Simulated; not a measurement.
# Bridging oxygens in 59SiO₂–41ZnO (mol %) glass

A 59SiO₂–41ZnO (mol %) glass at 3.36 g/cm³. 140 atoms were melted at 4000 K with the pair potential of Pedone and co-workers (2006) and cooled to 300 K at 50 K/ps. After that the atoms were relaxed with PBE in the fixed cell. At this density PBE finds a pressure of 1.6 GPa: the cell would rather grow.

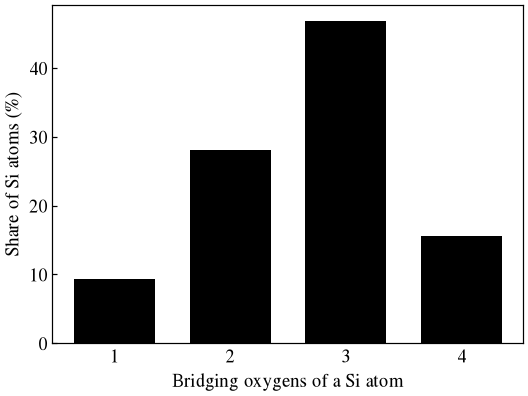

All 32 Si atoms have four oxygen neighbours. Bonds to Zn aren't counted here. An oxygen bridges where it is bound to two or more Si atoms: 43 of the 86 oxygens do, 42 hang on one such atom and 1 on none. On average a Si atom has 2.69 bridging oxygens. Neighbouring units (each a Si atom with its oxygens) share one corner each, never an edge.

Values given without a source come from calculations.

The run (relaxation of atoms, PBE, Zn11Si16O43, 140 atoms, k-mesh 1×1×1, cutoff 420 eV) took 3.4 min on 8 threads of Arm Neoverse V1, shared host.
